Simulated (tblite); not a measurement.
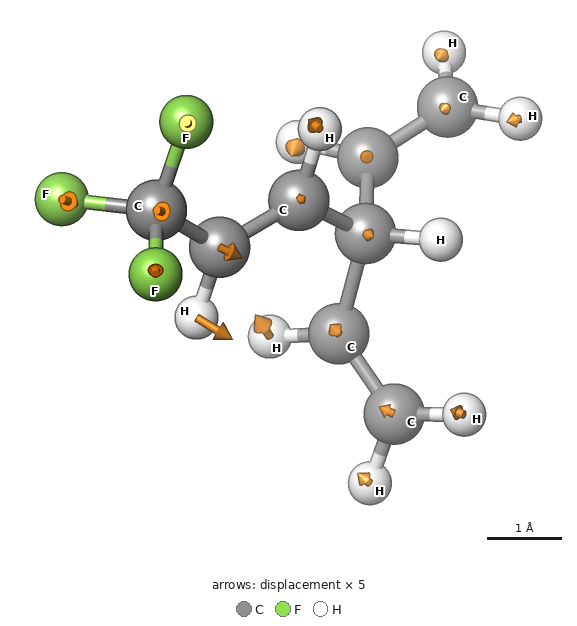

A relaxation of C8H9F3. The starting structure is drawn; orange arrows show the displacements, magnified 5 times. The two geometries are superimposed by the best rigid fit.

Style: ball-and-stick. Shown from a free direction.

Level of theory: GFN2-xTB geometry optimisation, gas phase (tblite). 

### Atoms of which element are displaced furthest, and by how much?

Hydrogen: up to 0.12 Å, against 0.08 Å for fluorine.

### What did the optimiser do to the structure, and how much energy did it gain?

An H atom moves most after the best rigid fit: 0.12 Å. By element the largest moves are H 0.12 Å, F 0.08 Å, C 0.08 Å. Some distances before and after: C–C 1.353 → 1.324 Å, C–C 1.525 → 1.502 Å, C–H 1.101 → 1.083 Å, C–C 1.336 → 1.318 Å. Bond angles that change, for instance: C–C–C 128.4° → 125.2°, C–C–C 125.8° → 123.0°, C–C–H 118.2° → 120.9°. After 44 geometry steps the energy has fallen by 0.127 eV. Cost: 0.55 s on 2 threads of Intel(R) Xeon(R) Platinum 8175M CPU @ 2.50GHz, on a shared host.
